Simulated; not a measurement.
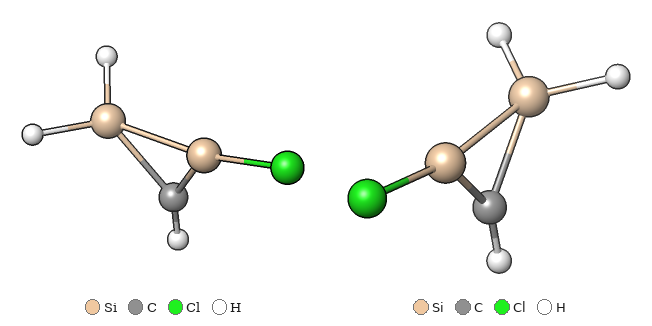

Both panels show the same species.

Computed geometry: PBE-D4/def2-SVP optimisation. No frequency run is at hand to confirm it as a minimum.

> Which formula does it have?

CH3ClSi2, 7 atoms: 1 carbon, 3 hydrogen, 1 chlorine and 2 silicon.

> How many bonds of each kind are drawn?

2 C–Si, 2 Si–H, 1 Si–Si, 1 C–H, 1 Cl–Si. Sticks follow a distance rule.

> What is the point group of this geometry?

Cs.

> How many sets of symmetry-equivalent atoms are there?

6: 1 Si, 1 Si, 1 C, 1 Cl, 1 H, 2 H.

The calculation behind this (7 atoms in its input) took 27 s of wall time on 2 threads of Arm Neoverse V2. The host was shared with other jobs. The program was a development build.
